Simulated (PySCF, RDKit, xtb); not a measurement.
# SnNH5O: a search for the lowest isomer

Given the formula SnNH5O and nothing else, which arrangement of the atoms is the most stable in the gas at 400 K, and what are its properties?

Plan: many cheap relaxations first (GFN2-xTB), then density-functional screening, relaxation at B3LYP-D3(BJ)/def2-SVP, vibrations (at GFN2-xTB) and a final energy. The numbers are computed, not measured.

1 further run of the same task is left out (set aside as unsound or not needed).

**1. Candidates**

All bonding patterns within simple valence rules are listed by program: one Lewis structure each, at most two rings and one unusual centre or charged pair. O–O, O–halogen and N–halogen bonds and N–N–N chains are not drawn. That gives 8 candidates.

| label | SMILES | spin |
| --- | --- | --- |
| c241 | [NH2][SnH2][OH] | singlet |
| c291 | [O-][NH2+][SnH3] | singlet |
| c317 | O[NH][SnH3] | singlet |
| c467 | [NH2][SnH-][OH2+] | singlet |
| c839 | [NH3+][SnH-][OH] | singlet |
| c924 | N[OH+][SnH2-] | singlet |
| c965 | N[O][SnH3] | singlet |
| c976 | O[NH2+][SnH2-] | singlet |

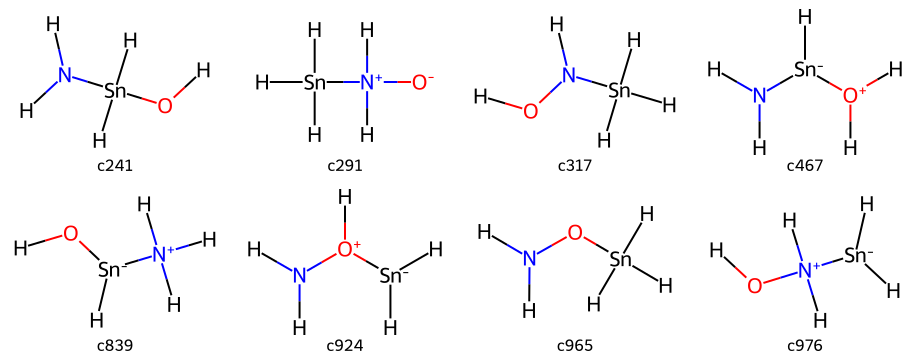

Structural formulas of the candidates.

Candidates are built by distance geometry, with a force field where one applies, in up to four conformers (letters a to d). 10 starts with atoms placed at random are added, to find patterns that the rules miss.

**2. Cheap relaxation of all starts**

All 18 starts are relaxed the same way. One of them, c291a (enumerated, embedded by distance geometry and UFF), in full:

start.xyz reads:

```xyz
8
c291a
N     -0.475547    -1.031489    -0.718663
O     -0.586719     0.222168    -1.271162
Sn     1.134965    -1.933924    -1.589573
H     -0.356587    -0.888218     0.303038
H     -1.284483    -1.538380    -0.884379
H      1.355771    -3.502147    -0.920866
H      0.874429    -2.053837    -3.291899
H      2.599494    -0.989285    -1.289696
```

The run is started by

```bash
$ xtb start.xyz --gfn 2 --opt
```

Output (excerpt; [...] marks lines left out):

```text
* xtb version 6.7.1
[...]
          :  # basis functions                  23          :
[...]
          :  # electrons                        20          :
[...]
          :  Hamiltonian                  GFN2-xTB          :
[...]
          :  net charge                          0          :
          :  unpaired electrons                  0          :
[...]
   *** convergence criteria satisfied after 13 iterations ***
[...]
   *** GEOMETRY OPTIMIZATION CONVERGED AFTER 16 ITERATIONS ***
[...]
   *** convergence criteria satisfied after 3 iterations ***
[...]
         ::                     SUMMARY                     ::
         :::::::::::::::::::::::::::::::::::::::::::::::::::::
         :: total energy             -11.496488391785 Eh    ::
         :: gradient norm              0.000261072476 Eh/a0 ::
         :: HOMO-LUMO gap              2.181847224890 eV    ::
         ::.................................................::
         :: SCC energy               -11.544183936261 Eh    ::
         :: -> isotropic ES            0.047659501924 Eh    ::
         :: -> anisotropic ES          0.005982826347 Eh    ::
         :: -> anisotropic XC         -0.002916938671 Eh    ::
         :: -> dispersion             -0.003361864964 Eh    ::
         :: repulsion energy           0.047695544476 Eh    ::
         :: add. restraining           0.000000000000 Eh    ::
         :: total charge              -0.000000000000 e     ::
         :::::::::::::::::::::::::::::::::::::::::::::::::::::
[...]
        10        2.0000           -0.3656994              -9.9512 (HOMO)
        11                         -0.2855180              -7.7693 (LUMO)
[...]
          | TOTAL ENERGY              -11.496488391785 Eh   |
          | GRADIENT NORM               0.000261072476 Eh/α |
          | HOMO-LUMO GAP               2.181847224890 eV   |
           -------------------------------------------------
[...]
```

**3. Distinct minima at GFN2-xTB**

18 of the 18 relaxations converged; the search merged 5 into others by its test of bonds and energy. 13 distinct structures remain:

| label | start | SMILES after | spin | energy (kcal/mol) | note |
| --- | --- | --- | --- | --- | --- |
| c839a | drawn and random | [NH3].[OH][SnH] ‡ | singlet | 0.0 | loosely bound |
| c467a | drawn and random | [NH2][SnH].[OH2] ‡ | singlet | 10.5 | loosely bound |
| c047 | random | [H][H].[NH2][Sn][OH] ‡ | singlet | 11.1 | fell apart |
| c241a | drawn | [NH2][SnH2][OH] | singlet | 42.3 |  |
| c976a | drawn | [OH][NH2][SnH2] ‡ | singlet | 50.1 |  |
| c654 | random and drawn | [NH2][OH].[SnH2] ‡ | singlet | 55.3 | loosely bound |
| c897 | random | [H].[NH2][OH].[SnH] ‡ | singlet | 65.0 | fell apart |
| c105 | random | O.[NH]=[SnH2] | singlet | 71.3 | fell apart |
| c461 | random | N[O][SnH3] | singlet | 78.1 |  |
| c317a | drawn | O[NH][SnH3] | singlet | 80.2 |  |
| c965a | drawn | N[O][SnH3] | singlet | 81.8 |  |
| c291a | drawn | [O-][NH2+][SnH3] | singlet | 106.9 |  |
| c794 | random | O.[H][H].[N]#[SnH] | singlet | 112.2 | fell apart |

‡ marks the bonded skeleton alone, with all bonds drawn single: no Lewis structure was assigned that passes a check against the bond lengths.

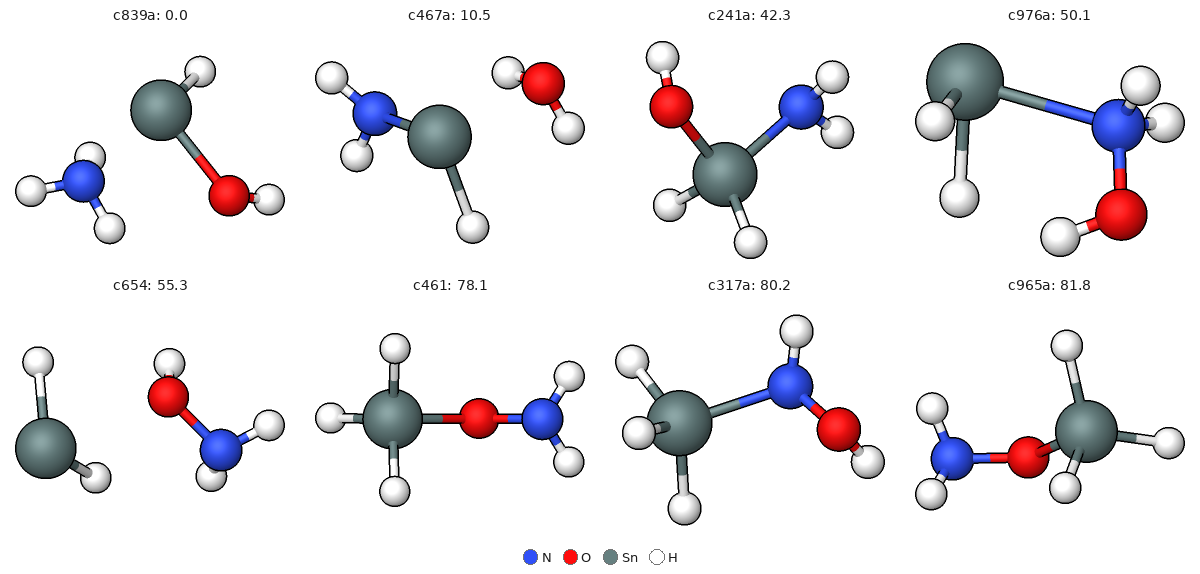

The 8 lowest minima that did not fall apart, with their GFN2-xTB energies in kcal/mol.

**4. Screening with a density functional**

A choice of the minima (the low ones first, few conformers of a pattern, up to a cap) and the lowest that fell apart get a single point at r2SCAN-D4/def2-SVP on the tight-binding geometry, and one at HF/STO-3G for comparison. Some singlets are also tried as triplets at the same geometry (label ending in t). The first, c839a:

input.py reads:

```python
from pyscf import gto, dft

mol = gto.M(
    atom=[
    ('N', (-0.726462, -1.343582, -0.557946)),
    ('O', (2.350533, -0.721768, -1.566138)),
    ('Sn', (0.649054, -0.938936, -2.704347)),
    ('H', (-0.995848, -2.318783, -0.581062)),
    ('H', (-0.013364, -1.240079, 0.153137)),
    ('H', (-1.530456, -0.792064, -0.285286)),
    ('H', (0.654768, -2.842873, -2.770917)),
    ('H', (2.893848, -1.480862, -1.372335)),
],
    basis='def2-svp',
    verbose=3,
    spin=0,
    ecp={'Sn': 'def2-svp'},
    max_memory=3720,
)

mf = dft.RKS(mol, xc='r2scan')
mf = mf.density_fit(auxbasis='def2-universal-jkfit')
mf.disp = 'd4'
mf.grids.level = 3
mf.max_cycle = 100
mf.conv_tol = 1e-09
mf.kernel()
if not mf.converged:
    mf = mf.newton().run(mf.mo_coeff, mf.mo_occ)

etot = mf.e_tot
print('E(%s) = %.9f' % ('R2SCAN', etot))
```

The run is started by

```bash
$ OMP_NUM_THREADS=2 python input.py
```

Output:

```text
converged SCF energy = -347.200575728749
E(R2SCAN) = -347.200575729
```

Run time: 9 s. Hardware: 2 threads of Arm Neoverse V1, shared host; peak memory 0.39 GiB.

Relative energies in kcal/mol, each column from its lowest structure that stays in one piece:

| label | SMILES | spin | GFN2-xTB | HF/STO-3G | r2SCAN-D4/def2-SVP |
| --- | --- | --- | --- | --- | --- |
| c839a | [NH3].[OH][SnH] ‡ | singlet | 0.0 | 48.6 | 0.0 |
| c467a | [NH2][SnH].[OH2] ‡ | singlet | 10.5 | 47.2 | 9.4 |
| c047 | [H][H].[NH2][Sn][OH] ‡ | singlet | 11.1 | 54.5 | 12.7 |
| c241a | [NH2][SnH2][OH] | singlet | 42.3 | 0.0 | 19.4 |
| c976a | [OH][NH2][SnH2] ‡ | singlet | 50.1 | 75.9 | 59.8 |
| c839at | [NH3].[OH][SnH] ‡ | triplet | – | – | 76.2 |
| c467at | [NH2][SnH].[OH2] ‡ | triplet | – | – | 77.1 |
| c241at | [NH2][SnH2][OH] | triplet | – | – | 142.8 |

‡ marks the bonded skeleton alone, with all bonds drawn single: no Lewis structure was assigned that passes a check against the bond lengths.

(Continued in part 2 of 4.)
